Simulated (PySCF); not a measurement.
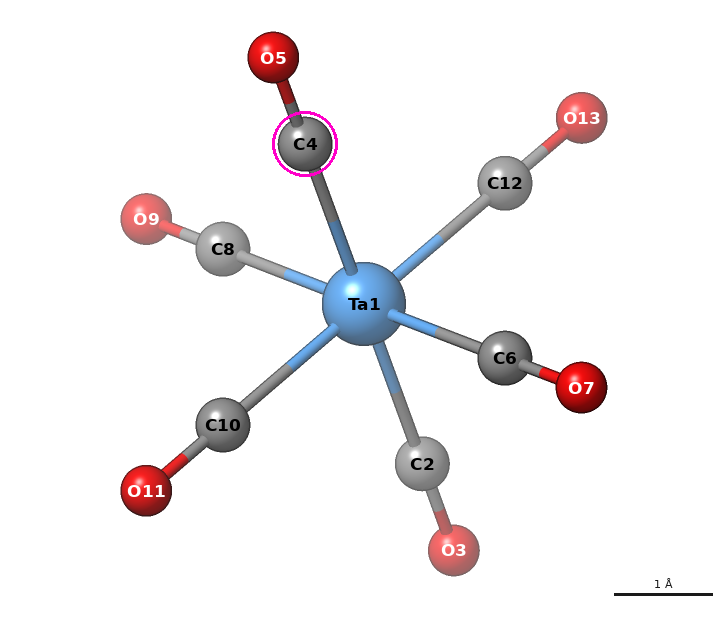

Orthographic view. Distant atoms are faded towards the background colour. Charge −1, singlet. The geometry was computed by an optimisation with PBE0-D3(BJ)/def2-SVP. No frequency run is at hand to confirm it as a minimum.

Which atoms are bonded to the circled atom?

The circled atom is C4; it is bonded to Ta1, O5.

What is the shortest path along bonds from the circled atom to O3?

C4–Ta1–C2–O3, 3 bonds; through space the two are 5.42 Å apart.

Of Ta1 and C6, which is nearer the viewer?

C6; the bond to Ta1 points away from the viewer, so it looks shorter than its 2.13 Å.

Run time: the PBE0-D3(BJ)/def2-SVP geometry optimisation behind this (13 atoms in its input) took 5.1 min (wall time) on one thread of Arm Neoverse V1, with a peak memory of 0.94 GiB. The host was shared, so the time is rough.
